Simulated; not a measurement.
# Geometry relaxation, with input and output: Si₂H₄Cl₂O₂ (part 2 of 2)

Continued. System: Si₂H₄Cl₂O₂. Method: RKS LDA/def2-SVP. The run did not end well. It belongs to a series of runs on one base structure; here: start relaxed.

Geometry of the input (Å):
```
Si 0.0000  0.0000  0.0000
O  0.0000  0.0000  1.6800
Si -1.3147  -0.4067  2.6436
H  -2.2390  -1.2403  1.8804
H  -0.8506  -1.1432  3.8157
H  -1.9987  0.8095  3.0733
O  1.5842  0.0000  -0.5594
H  1.9006  -0.9521  -0.6761
Cl -1.0032  1.7381  -0.7093
Cl -1.0032  -1.7381  -0.7093
```

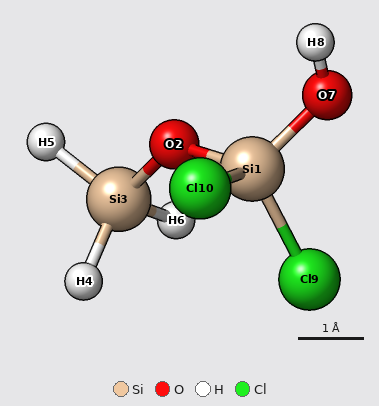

**Figure 1.** The geometry at step 21 of the log (ball-and-stick view, seen at a tilt; atoms are numbered from 1 in the order of the input).

Trajectory as extended XYZ (Å, eV, eV/Å), 21 of the 40 frames kept, from step=1 to step=40:
```
10
Properties=species:S:1:pos:R:3:forces:R:3 step=1 energy=-44775.72926
Si    0.0000    0.0000    0.0000    0.2279   0.3388  -0.0395
O     0.0000    0.0000    1.6800   -0.1662  -0.1413  -1.5522
Si   -1.3147   -0.4067    2.6436    0.3384   0.2359  -0.1248
H    -2.2390   -1.2403    1.8804   -0.5204  -0.4746  -0.4576
H    -0.8506   -1.1432    3.8157    0.3756  -0.3793   0.5951
H    -1.9987    0.8095    3.0733   -0.3494   0.7052   0.2480
O     1.5842    0.0000   -0.5594   -1.0054  -1.2987   0.2253
H     1.9006   -0.9521   -0.6761   -0.3630   1.3345   0.1144
Cl   -1.0032    1.7381   -0.7093    0.8247  -1.4003   0.5634
Cl   -1.0032   -1.7381   -0.7093    0.6378   1.0798   0.4279
10
Properties=species:S:1:pos:R:3:forces:R:3 step=3 energy=-44776.04846
Si    0.0064   -0.0292   -0.0084    0.4191   0.0450   0.2394
O    -0.0365   -0.0841    1.6314   -0.2793  -0.0518  -0.1460
Si   -1.3434   -0.3974    2.6471    0.1244   0.0251   0.0333
H    -2.3501   -1.2322    1.8976    0.0110   0.0247   0.0374
H    -0.8152   -1.1492    3.8368   -0.0173   0.0234  -0.0306
H    -1.9740    0.8947    3.0922    0.0345  -0.0197  -0.0160
O     1.5506    0.0192   -0.5579   -0.2555  -0.0523   0.0747
H     1.9017   -0.8768   -0.7185    0.1506   0.0177  -0.0457
Cl   -0.9538    1.6296   -0.6562   -0.0881   0.1328  -0.0502
Cl   -0.9104   -1.7075   -0.7253   -0.0993  -0.1447  -0.0964
10
Properties=species:S:1:pos:R:3:forces:R:3 step=5 energy=-44776.07384
Si    0.0020   -0.0892   -0.0490   -0.1409   0.0428  -0.0962
O    -0.1217   -0.1783    1.5723   -0.0654  -0.1008   0.1524
Si   -1.3686   -0.3932    2.6707   -0.0169   0.0253   0.0524
H    -2.4919   -1.1709    2.0278    0.0707   0.0504  -0.0020
H    -0.8229   -1.1546    3.8439    0.0253  -0.0225  -0.0278
H    -1.8696    0.9432    3.1492    0.0137  -0.0191  -0.0611
O     1.5480    0.0489   -0.5378    0.1742  -0.1518  -0.0605
H     2.0515   -0.7685   -0.7199   -0.1027   0.1165   0.0546
Cl   -0.9655    1.5901   -0.6697   -0.0253  -0.0339  -0.0328
Cl   -0.8860   -1.7604   -0.8487    0.0673   0.0932   0.0209
10
Properties=species:S:1:pos:R:3:forces:R:3 step=7 energy=-44776.07951
Si   -0.0076   -0.0880   -0.0550   -0.0244  -0.0014  -0.0155
O    -0.1207   -0.2103    1.5674    0.0018  -0.0248   0.0266
Si   -1.3613   -0.3936    2.6755   -0.0043  -0.0026  -0.0179
H    -2.4931   -1.1525    2.0333    0.0080   0.0022   0.0060
H    -0.8131   -1.1659    3.8406   -0.0064   0.0173  -0.0022
H    -1.8441    0.9577    3.1234    0.0128  -0.0042   0.0131
O     1.5407    0.0540   -0.5449   -0.1040   0.1803   0.0175
H     2.0488   -0.7643   -0.6622    0.1026  -0.1708  -0.0117
Cl   -0.9941    1.5820   -0.6650    0.0044  -0.0088  -0.0080
Cl   -0.8802   -1.7519   -0.8744    0.0096   0.0126  -0.0079
10
Properties=species:S:1:pos:R:3:forces:R:3 step=9 energy=-44776.08304
Si   -0.0236   -0.1086   -0.0752    0.0031  -0.0145  -0.0071
O    -0.1226   -0.2809    1.5449    0.0116  -0.0053  -0.0024
Si   -1.3538   -0.3941    2.6717   -0.0065  -0.0003   0.0001
H    -2.5193   -1.1298    2.0651   -0.0004   0.0026   0.0012
H    -0.8149   -1.1539    3.8482    0.0007  -0.0002   0.0027
H    -1.7829    0.9815    3.0997    0.0052   0.0018  -0.0012
O     1.5194    0.0675   -0.5726   -0.0038   0.0170   0.0077
H     2.0841   -0.7267   -0.5676   -0.0023   0.0006   0.0064
Cl   -1.0254    1.5671   -0.6401    0.0006  -0.0026  -0.0035
Cl   -0.8857   -1.7549   -0.9352   -0.0083   0.0009  -0.0040
10
Properties=species:S:1:pos:R:3:forces:R:3 step=11 energy=-44776.08354
Si   -0.0254   -0.1161   -0.0779   -0.0104  -0.0012  -0.0024
O    -0.1228   -0.3002    1.5413    0.0080  -0.0059  -0.0117
Si   -1.3527   -0.3941    2.6719    0.0006   0.0071  -0.0060
H    -2.5282   -1.1192    2.0717   -0.0001   0.0022   0.0035
H    -0.8181   -1.1537    3.8505   -0.0021  -0.0008   0.0010
H    -1.7643    0.9890    3.0936    0.0038  -0.0031  -0.0010
O     1.5170    0.0746   -0.5726    0.0166  -0.0409   0.0081
H     2.0905   -0.7143   -0.5532   -0.0204   0.0389   0.0031
Cl   -1.0353    1.5574   -0.6352   -0.0020   0.0071   0.0041
Cl   -0.8855   -1.7562   -0.9512    0.0062  -0.0034   0.0013
10
Properties=species:S:1:pos:R:3:forces:R:3 step=13 energy=-44776.08469
Si   -0.0384   -0.1469   -0.0887    0.0322  -0.0206   0.0162
O    -0.1186   -0.3847    1.5260   -0.0317   0.0002  -0.0080
Si   -1.3450   -0.3920    2.6672    0.0188   0.0325  -0.0310
H    -2.5570   -1.0794    2.0957    0.0017   0.0040   0.0039
H    -0.8353   -1.1437    3.8614    0.0002   0.0005   0.0004
H    -1.6921    1.0210    3.0528    0.0095  -0.0308  -0.0043
O     1.4980    0.0880   -0.5841    0.0624  -0.0874   0.0147
H     2.1239   -0.6567   -0.4933   -0.0959   0.0902  -0.0051
Cl   -1.0761    1.5282   -0.5877   -0.0074   0.0094   0.0058
Cl   -0.8840   -1.7666   -1.0105    0.0101   0.0019   0.0073
10
Properties=species:S:1:pos:R:3:forces:R:3 step=15 energy=-44776.08626
Si   -0.0424   -0.1776   -0.0909    0.0090   0.0292  -0.0100
O    -0.1325   -0.4584    1.5149   -0.0023  -0.0195  -0.0086
Si   -1.3451   -0.3816    2.6656   -0.0201  -0.0030   0.0089
H    -2.6041   -1.0013    2.1167    0.0150   0.0107   0.0066
H    -0.8658   -1.1522    3.8604   -0.0044  -0.0014   0.0005
H    -1.6035    1.0503    3.0440    0.0011  -0.0011  -0.0015
O     1.4905    0.1230   -0.5624   -0.0687   0.0416   0.0023
H     2.1204   -0.6159   -0.4981    0.0733  -0.0564  -0.0054
Cl   -1.1300    1.4822   -0.5420   -0.0059  -0.0247  -0.0056
Cl   -0.8122   -1.8014   -1.0692    0.0029   0.0245   0.0129
10
Properties=species:S:1:pos:R:3:forces:R:3 step=17 energy=-44776.08709
Si   -0.0418   -0.1956   -0.0899   -0.0094   0.0099  -0.0321
O    -0.1397   -0.5113    1.5094   -0.0317   0.0093   0.0100
Si   -1.3442   -0.3760    2.6665   -0.0207   0.0107  -0.0169
H    -2.6344   -0.9447    2.1296    0.0489   0.0245   0.0141
H    -0.8913   -1.1623    3.8622   -0.0049   0.0081  -0.0097
H    -1.5397    1.0698    3.0392    0.0085  -0.0408  -0.0105
O     1.4883    0.1477   -0.5470   -0.0915  -0.0064   0.0245
H     2.1273   -0.5863   -0.5013    0.0492  -0.0148  -0.0111
Cl   -1.1750    1.4397   -0.5241    0.0252  -0.0146   0.0176
Cl   -0.7740   -1.8139   -1.1057    0.0265   0.0142   0.0142
10
Properties=species:S:1:pos:R:3:forces:R:3 step=19 energy=-44776.08851
Si   -0.0474   -0.2256   -0.0878    0.0142   0.0170  -0.0274
O    -0.1507   -0.5763    1.5044   -0.0606   0.0081   0.0126
Si   -1.3434   -0.3667    2.6657    0.0010   0.0233  -0.0372
H    -2.6667   -0.8624    2.1361    0.0586   0.0227   0.0210
H    -0.9278   -1.1728    3.8616   -0.0093   0.0056  -0.0091
H    -1.4544    1.0900    3.0343    0.0065  -0.0573  -0.0147
O     1.4739    0.1773   -0.5280   -0.0861  -0.0310   0.0337
H     2.1318   -0.5417   -0.5112    0.0364   0.0016  -0.0149
Cl   -1.2260    1.3879   -0.4860    0.0168  -0.0208   0.0070
Cl   -0.7139   -1.8425   -1.1502    0.0225   0.0307   0.0289
10
Properties=species:S:1:pos:R:3:forces:R:3 step=21 energy=-44776.09110
Si   -0.0529   -0.2672   -0.0849   -0.0151  -0.0398  -0.0297
O    -0.2022   -0.6631    1.4913   -0.0148  -0.0002   0.0269
Si   -1.3494   -0.3519    2.6734    0.0087   0.0058  -0.0135
H    -2.7187   -0.7264    2.1713    0.0142   0.0113   0.0026
H    -0.9886   -1.1977    3.8593    0.0025   0.0039  -0.0052
H    -1.3236    1.1048    3.0510    0.0016  -0.0263  -0.0110
O     1.4567    0.2172   -0.4684    0.2056  -0.1591  -0.0197
H     2.1482   -0.4693   -0.5721   -0.2158   0.1717   0.0308
Cl   -1.2925    1.3037   -0.4693   -0.0046   0.0089  -0.0037
Cl   -0.6015   -1.8829   -1.2127    0.0177   0.0238   0.0225
10
Properties=species:S:1:pos:R:3:forces:R:3 step=22 energy=-44776.09084 accepted=F
Si   -0.0522   -0.2557   -0.0857    0.0172   0.0062  -0.0278
O    -0.1799   -0.6400    1.4967   -0.0516   0.0125   0.0043
Si   -1.3455   -0.3567    2.6695    0.0056   0.0251  -0.0233
H    -2.7042   -0.7627    2.1564    0.0500   0.0138   0.0124
H    -0.9705   -1.1924    3.8585   -0.0068   0.0064  -0.0085
H    -1.3578    1.1024    3.0443    0.0027  -0.0521  -0.0137
O     1.4605    0.2084   -0.4917   -0.0094  -0.0618   0.0245
H     2.1398   -0.4905   -0.5426   -0.0399   0.0449  -0.0036
Cl   -1.2783    1.3263   -0.4718    0.0147  -0.0160   0.0098
Cl   -0.6364   -1.8719   -1.1947    0.0175   0.0209   0.0259
10
Properties=species:S:1:pos:R:3:forces:R:3 step=24 energy=-44776.09258
Si   -0.0561   -0.2734   -0.0835    0.0172  -0.0048  -0.0020
O    -0.2042   -0.6774    1.4912   -0.0072   0.0065  -0.0103
Si   -1.3464   -0.3488    2.6721   -0.0011  -0.0069   0.0096
H    -2.7220   -0.6888    2.1654    0.0009   0.0047   0.0004
H    -1.0052   -1.2099    3.8525   -0.0003   0.0040   0.0003
H    -1.2889    1.1034    3.0568   -0.0001   0.0001   0.0014
O     1.4505    0.2296   -0.4589    0.0180  -0.0213   0.0051
H     2.1335   -0.4569   -0.5745   -0.0251   0.0228  -0.0007
Cl   -1.3129    1.2843   -0.4679   -0.0017  -0.0041   0.0011
Cl   -0.5730   -1.8948   -1.2143   -0.0007  -0.0010  -0.0049
10
Properties=species:S:1:pos:R:3:forces:R:3 step=26 energy=-44776.09338
Si   -0.0604   -0.2961   -0.0809    0.0250  -0.0018  -0.0087
O    -0.2300   -0.7250    1.4852   -0.0225   0.0215  -0.0139
Si   -1.3457   -0.3394    2.6758   -0.0117  -0.0140  -0.0002
H    -2.7427   -0.6008    2.1770    0.0272   0.0173   0.0091
H    -1.0460   -1.2281    3.8474    0.0031   0.0104  -0.0015
H    -1.2021    1.1055    3.0712   -0.0072  -0.0226  -0.0076
O     1.4390    0.2558   -0.4208    0.0017  -0.0520   0.0049
H     2.1225   -0.4168   -0.6007   -0.0245   0.0382   0.0025
Cl   -1.3588    1.2278   -0.4686    0.0036  -0.0021   0.0080
Cl   -0.5005   -1.9158   -1.2466    0.0054   0.0051   0.0074
10
Properties=species:S:1:pos:R:3:forces:R:3 step=28 energy=-44776.09403
Si   -0.0582   -0.2971   -0.0804    0.0160  -0.0150  -0.0181
O    -0.2540   -0.7334    1.4792    0.0146   0.0068  -0.0069
Si   -1.3517   -0.3410    2.6814   -0.0183   0.0072   0.0105
H    -2.7546   -0.5945    2.2004    0.0002  -0.0008   0.0022
H    -1.0406   -1.2233    3.8543    0.0014   0.0004  -0.0022
H    -1.2016    1.1043    3.0686    0.0026  -0.0002   0.0002
O     1.4474    0.2517   -0.3945   -0.0227  -0.0021   0.0138
H     2.1184   -0.4134   -0.6335    0.0001  -0.0006  -0.0037
Cl   -1.3532    1.2274   -0.4778    0.0037  -0.0011   0.0062
Cl   -0.4765   -1.9135   -1.2588    0.0024   0.0054  -0.0019
10
Properties=species:S:1:pos:R:3:forces:R:3 step=30 energy=-44776.09427
Si   -0.0565   -0.3016   -0.0789   -0.0076   0.0067   0.0135
O    -0.2618   -0.7408    1.4786   -0.0008   0.0012  -0.0005
Si   -1.3549   -0.3396    2.6831    0.0035   0.0022  -0.0053
H    -2.7605   -0.5883    2.2081   -0.0010   0.0002  -0.0001
H    -1.0433   -1.2206    3.8568    0.0000   0.0002  -0.0001
H    -1.1955    1.1058    3.0660   -0.0001  -0.0005  -0.0001
O     1.4500    0.2509   -0.3783    0.0042  -0.0097  -0.0001
H     2.1131   -0.4081   -0.6536    0.0000   0.0058  -0.0028
Cl   -1.3532    1.2225   -0.4757    0.0005  -0.0044   0.0010
Cl   -0.4620   -1.9131   -1.2674    0.0015  -0.0018  -0.0055
10
Properties=species:S:1:pos:R:3:forces:R:3 step=32 energy=-44776.09443
Si   -0.0547   -0.3057   -0.0758   -0.0049   0.0108   0.0114
O    -0.2724   -0.7498    1.4781   -0.0020  -0.0039  -0.0021
Si   -1.3583   -0.3379    2.6857    0.0025   0.0021  -0.0072
H    -2.7679   -0.5798    2.2177    0.0061   0.0026   0.0010
H    -1.0467   -1.2179    3.8602   -0.0015   0.0011   0.0001
H    -1.1877    1.1077    3.0640   -0.0021  -0.0056  -0.0025
O     1.4545    0.2493   -0.3586    0.0347  -0.0500  -0.0168
H     2.1058   -0.4028   -0.6788   -0.0329   0.0437   0.0138
Cl   -1.3550    1.2155   -0.4749   -0.0006  -0.0027  -0.0012
Cl   -0.4421   -1.9114   -1.2788    0.0007   0.0018   0.0035
10
Properties=species:S:1:pos:R:3:forces:R:3 step=34 energy=-44776.09462
Si   -0.0508   -0.3088   -0.0696    0.0047   0.0019   0.0074
O    -0.2786   -0.7573    1.4812    0.0101  -0.0008  -0.0045
Si   -1.3623   -0.3370    2.6875   -0.0005   0.0006   0.0018
H    -2.7726   -0.5736    2.2202    0.0004   0.0031  -0.0009
H    -1.0555   -1.2151    3.8644   -0.0001  -0.0012   0.0005
H    -1.1844    1.1083    3.0626   -0.0026   0.0001  -0.0025
O     1.4611    0.2453   -0.3408    0.0632  -0.0843  -0.0337
H     2.0970   -0.3937   -0.7164   -0.0653   0.0747   0.0368
Cl   -1.3525    1.2111   -0.4700   -0.0087   0.0017  -0.0040
Cl   -0.4262   -1.9118   -1.2803   -0.0013   0.0043  -0.0008
10
Properties=species:S:1:pos:R:3:forces:R:3 step=36 energy=-44776.09497
Si   -0.0437   -0.3123   -0.0591   -0.0052  -0.0003   0.0042
O    -0.2775   -0.7624    1.4899    0.0107   0.0052  -0.0009
Si   -1.3666   -0.3362    2.6895   -0.0012   0.0032  -0.0012
H    -2.7748   -0.5679    2.2146   -0.0038  -0.0036  -0.0008
H    -1.0683   -1.2129    3.8697   -0.0008   0.0006  -0.0002
H    -1.1879    1.1099    3.0604    0.0023   0.0023   0.0031
O     1.4720    0.2354   -0.3204    0.1023  -0.1094  -0.0623
H     2.0835   -0.3817   -0.7688   -0.0972   0.1062   0.0681
Cl   -1.3490    1.2065   -0.4593   -0.0016  -0.0064  -0.0035
Cl   -0.4123   -1.9112   -1.2776   -0.0053   0.0021  -0.0065
10
Properties=species:S:1:pos:R:3:forces:R:3 step=38 energy=-44776.09761
Si   -0.0238   -0.3269   -0.0355    0.0076   0.0025  -0.0122
O    -0.2791   -0.7705    1.5106    0.0259   0.0152  -0.0200
Si   -1.3790   -0.3329    2.6965   -0.0059  -0.0006   0.0066
H    -2.7834   -0.5682    2.2116    0.0006   0.0008  -0.0025
H    -1.0923   -1.2015    3.8855    0.0002   0.0007   0.0000
H    -1.2007    1.1155    3.0585    0.0004  -0.0003  -0.0011
O     1.5094    0.1888   -0.2605    0.0614  -0.1107  -0.0665
H     2.0470   -0.3259   -0.8941   -0.0873   0.0914   0.0913
Cl   -1.3251    1.1935   -0.4538   -0.0081   0.0146   0.0052
Cl   -0.3976   -1.9048   -1.2799    0.0052  -0.0136  -0.0008
10
Properties=species:S:1:pos:R:3:forces:R:3 step=40 energy=-44776.09858
Si   -0.0217   -0.3282   -0.0340   -0.0023   0.0026   0.0140
O    -0.2792   -0.7690    1.5118    0.0108   0.0100  -0.0044
Si   -1.3802   -0.3326    2.6971   -0.0002   0.0012   0.0001
H    -2.7839   -0.5681    2.2103   -0.0007   0.0000  -0.0003
H    -1.0935   -1.2010    3.8862   -0.0018   0.0006  -0.0001
H    -1.2024    1.1160    3.0586   -0.0012  -0.0001   0.0008
O     1.5166    0.1776   -0.2468    0.0037  -0.0624  -0.0283
H     2.0332   -0.3154   -0.9111   -0.0112   0.0472   0.0238
Cl   -1.3207    1.1949   -0.4546    0.0012  -0.0002  -0.0021
Cl   -0.3929   -1.9071   -1.2786    0.0016   0.0010  -0.0035
```

What the run reported:

```json
{"quantity": "outcome", "value": "not converged"}
{"quantity": "wall time", "value": "72 s (CPU time 2.3 min)"}
{"quantity": "peak memory", "value": "0.17 GiB"}
```

Diagnosis:

The run did not converge: “geometry relaxation did not converge after 40 steps: max|allowed force component| = 6.24e-2 eV/Å (threshold 2.0e-2). Raise `relax.max_steps` over both its present limit and 40, loosen `relax.f_tol`, or start from a geometry closer to equilibrium …” Its last values aren't those of a finished run.

Hardware: 2 threads of Arm Neoverse V1. The host was shared, and the program was a development build.
